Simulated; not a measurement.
**Run report: Th, atomic calculation**

Atomic thorium (Th) in the configuration [Rn] 6d3 7s1 (6d3/2: 3). Computed at this level: Dirac Kohn-Sham, exchange-only LDA, spin-unpolarised, spherical densities, finite nucleus (the in-house radial solver).

## Results in brief

```tsv
quantity	value
outcome	converged
total energy	−26499.1710 hartree
kinetic energy	32042.3596 hartree
electron–nucleus energy	−68032.8041 hartree
Hartree energy	9927.5190 hartree
exchange–correlation energy	−436.245563 hartree
radius at density 0.001 e/bohr³	5.39 bohr
SCF iterations	13
hardware	1 CPU thread, shared host
```

## Input
```
Z 90
configuration [Rn] 6d3 7s1
relativity Dirac
functional lda,
spin unpolarised
j_filling energy
nucleus finite rms 5.7848 fm
c 137.035999084
```

Energies in input and log are in hartree, lengths in bohr (the nuclear radius in fm).

The run was one of a batch that the task file lists, launched with:
```bash
python <driver script> task.json out
```

## Log
```
1s1/2   1   2.0000       -4026.93754568
2s1/2   1   2.0000        -745.94618285
2p1/2   1   2.0000        -719.65183210
2p3/2   1   4.0000        -593.64199158
3s1/2   1   2.0000        -186.82044089
3p1/2   1   2.0000        -174.68933716
3p3/2   1   4.0000        -145.83640312
3d3/2   1   4.0000        -126.13181227
3d5/2   1   6.0000        -120.20483816
4s1/2   1   2.0000         -46.83740265
4p1/2   1   2.0000         -41.38206299
4p3/2   1   4.0000         -33.93702914
4d3/2   1   4.0000         -25.10970286
4d5/2   1   6.0000         -23.73204383
4f5/2   1   6.0000         -12.14153825
4f7/2   1   8.0000         -11.79034068
5s1/2   1   2.0000         -10.24428903
5p1/2   1   2.0000          -8.15744772
5p3/2   1   4.0000          -6.44136940
5d3/2   1   4.0000          -3.37453145
5d5/2   1   6.0000          -3.12255253
6s1/2   1   2.0000          -1.59247722
6p1/2   1   2.0000          -0.99166342
6p3/2   1   4.0000          -0.70490825
6d3/2   1   3.0000          -0.06838050
6d5/2   1   0.0000          -0.05206784
7s1/2   1   1.0000          -0.12110013
Etot -26499.171012381932
Ekin 32042.359591384713
Encl -68032.80407970404
Eh 9927.519039428294
Exc -436.2455634908915
err 1.7479481921073866e-08
it 13
```

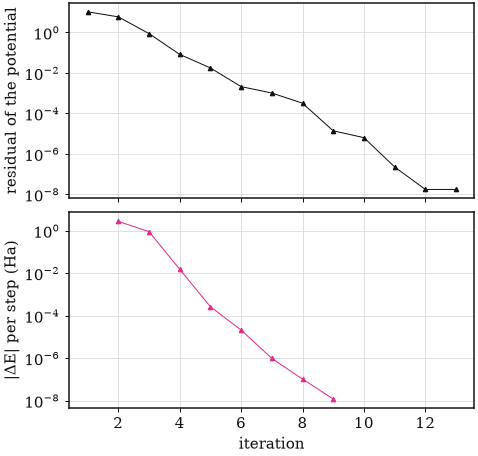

**Figure 1.** Convergence: residual of the potential and change of the energy from step to step (the smallest changes aren't drawn) against the iteration. The residual falls almost steadily, with no more than small rises or pauses. It goes from 10 to 1.8×10⁻⁸ in 13 steps.

## Slater integrals of the outer shells (hartree)

| integral | value |
| --- | --- |
| F0(6d3/2,6d3/2) | 0.2766 |
| F2(6d3/2,6d3/2) | 0.1399 |
| F4(6d3/2,6d3/2) | 0.0910 |
| F0(6d3/2,7s1/2) | 0.2339 |
| G2(6d3/2,7s1/2) | 0.0896 |
| F0(6d3/2,6p3/2) | 0.3349 |
| F2(6d3/2,6p3/2) | 0.1513 |
| G1(6d3/2,6p3/2) | 0.1650 |
| G3(6d3/2,6p3/2) | 0.1022 |
| F0(6d3/2,6p1/2) | 0.3439 |
| F2(6d3/2,6p1/2) | 0.1402 |
| G1(6d3/2,6p1/2) | 0.1285 |
| G3(6d3/2,6p1/2) | 0.0811 |
| F0(6d3/2,6d5/2) | 0.2667 |

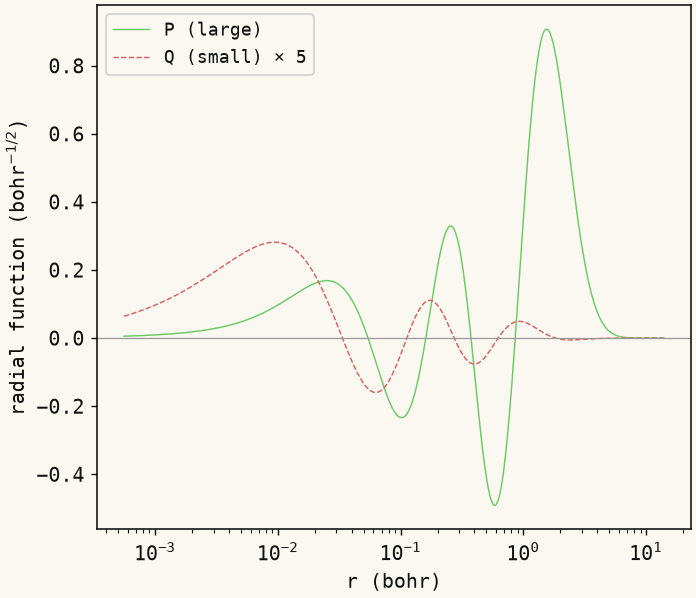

**Figure 2.** The large and small radial components of one occupied spinor. It is 6p1/2. The spinor has κ = 1: the large component has l = 1 and 4 radial nodes (r = 0.0543, 0.160, 0.375 and 0.858 bohr), the small one has l = 0. The small component carries 0.021 % of the norm; ⟨r⟩ = 1.73 bohr and the eigenvalue is −27.0 eV. The nodes of P give n − l − 1 and its extent picks the shell; Q has as many nodes as P for κ < 0 and one more for κ > 0.

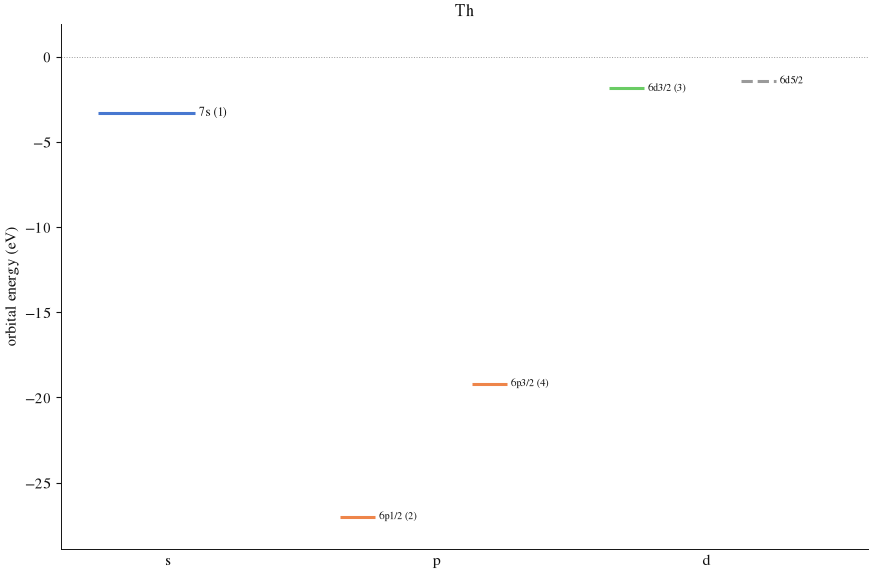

**Figure 3.** The outer levels are drawn (occupations in brackets, the lower j at the left of each column, empty levels dashed). The highest occupied level is 6d3/2 at −1.86 eV. From the top down the occupied levels run 6d3/2 (−1.86 eV), 7s (−3.30 eV), 6p3/2 (−19.2 eV), 6p1/2 (−27.0 eV). The lowest empty level drawn is 6d5/2 at −1.42 eV. Spin-orbit splittings: 6d 0.444 eV, 6p 7.80 eV.

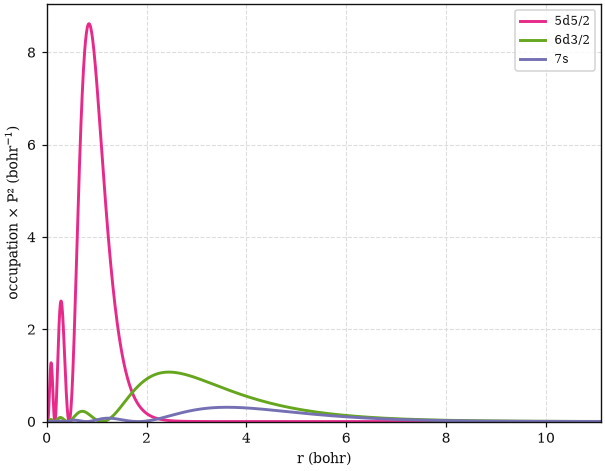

**Figure 4.** The radial probability densities P² (large components) of 6d3/2, 5d5/2 and 7s, each times its occupation. 5d5/2: outer maximum at 0.847 bohr, ⟨r⟩ = 0.943 bohr, 2 nodes, eigenvalue −85.0 eV; 6d3/2: outer maximum at 2.45 bohr, ⟨r⟩ = 3.30 bohr, 3 nodes, eigenvalue −1.86 eV; 7s: outer maximum at 3.61 bohr, ⟨r⟩ = 4.27 bohr, 6 nodes, eigenvalue −3.30 eV. The innermost lobes are too small to be seen at this scale.

The run behind this took 0.23 s of wall time on one thread (processor not recorded).
